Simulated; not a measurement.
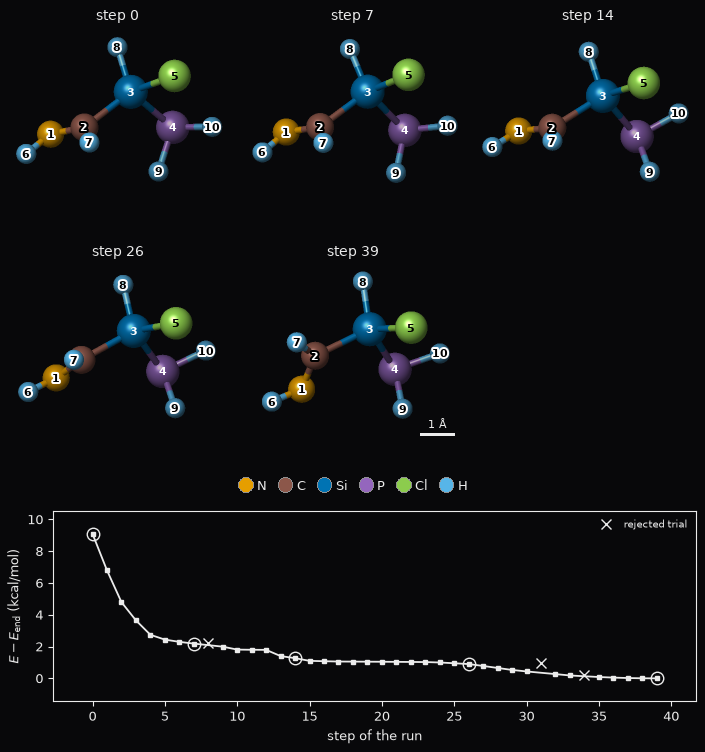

Frames of a relaxation of CH$_{5}$ClNPSi, marked on the history of the run. Style: ball-and-stick. Shown at a tilt.

The run was meant to prepare an end point of a later path (inversion) calculation, from a guessed geometry; whether the relaxed structure still is that end point isn't judged here.

These are results of RKS PBE0-D4/6-31G*, not measurements. Set-up: no spin polarisation; force threshold 0.015 eV/Å; at most 40 steps.

### What happens along the run?

The relaxation stopped without meeting its thresholds, so the last structure isn't shown to be converged. It used up its limit of 40 steps. Over 36 accepted moves (39 points after the start) the energy falls by 9.09 kcal/mol. Largest force component: 3.6 eV/Å at the start, 0.033 eV/Å at the end. The line search rejected the trial steps at points 8, 31, 34 of the run, counted from 0. The atom that moves furthest after the best rigid fit is H7 (1.36 Å). Largest moves by element: H 1.36 Å, N 0.74 Å, Cl 0.54 Å, P 0.43 Å, C 0.26 Å, Si 0.19 Å. Near-neighbour distances that change, for instance: P4–H10 1.350 → 1.424 Å, N1–H6 1.067 → 1.026 Å, N1–C2 1.236 → 1.274 Å, P4–H9 1.453 → 1.420 Å. Bond angles that change, for instance: P4–Si3–Cl5 104.7° → 115.7°, C2–Si3–P4 112.5° → 106.9°, C2–Si3–H8 116.1° → 111.0°. Among other motions, groups turn about C2–Si3 by about 70°, Si3–P4 by about 40°. From step 0 to 7: P4 moves most (0.15 Å), energy −6.90 kcal/mol. From step 7 to 14: H9 moves most (0.63 Å), energy −0.92 kcal/mol. From step 14 to 26: H7 moves most (0.56 Å), energy −0.37 kcal/mol. From step 26 to 39: H7 moves most (0.65 Å), energy −0.90 kcal/mol.

| step | E − E(0), kcal/mol | largest force component, eV/Å | note |
| --- | --- | --- | --- |
| 0 | 0.00 | 3.6001 |  |
| 1 | -2.30 | 1.2802 |  |
| 2 | -4.30 | 1.5384 |  |
| 3 | -5.44 | 1.1122 |  |
| 4 | -6.35 | 0.4495 |  |
| 5 | -6.65 | 0.2553 |  |
| 6 | -6.79 | 0.1590 |  |
| 7 | -6.90 | 0.1144 |  |
| 8 | -6.86 | 0.5270 | rejected |
| 9 | -7.10 | 0.1100 |  |
| 10 | -7.28 | 0.1871 |  |
| 12 | -7.30 | 0.4939 |  |
| 13 | -7.69 | 0.2736 |  |
| 15 | -7.99 | 0.1523 |  |
| 16 | -8.01 | 0.0746 |  |
| 18 | -8.04 | 0.0230 |  |
| 19 | -8.04 | 0.0349 |  |
| 21 | -8.05 | 0.1114 |  |
| 22 | -8.06 | 0.1810 |  |
| 24 | -8.09 | 0.3110 |  |
| 25 | -8.14 | 0.4146 |  |
| 27 | -8.31 | 0.5276 |  |
| 28 | -8.44 | 0.1191 |  |
| 30 | -8.66 | 0.1520 |  |
| 31 | -8.12 | 1.0281 | rejected |
| 33 | -8.91 | 0.4007 |  |
| 34 | -8.91 | 0.4917 | rejected |
| 36 | -9.04 | 0.0907 |  |
| 37 | -9.07 | 0.1182 |  |
| 39 | -9.09 | 0.0329 |  |

Time and hardware: the PBE0-D4/6-31G* relaxation behind this (10 atoms in its input) lasted 1.9 min of wall time on 2 threads of Intel Xeon Platinum 8488C (Sapphire Rapids), with a peak memory of 0.25 GiB. Launch command: `dft run input.yaml --threads 2 --pin off --max-ram 3072MiB --backend cpu --events-out ev --progress --plain --runs-dir out`. The host was shared, so the time is rough. The program was a development build.
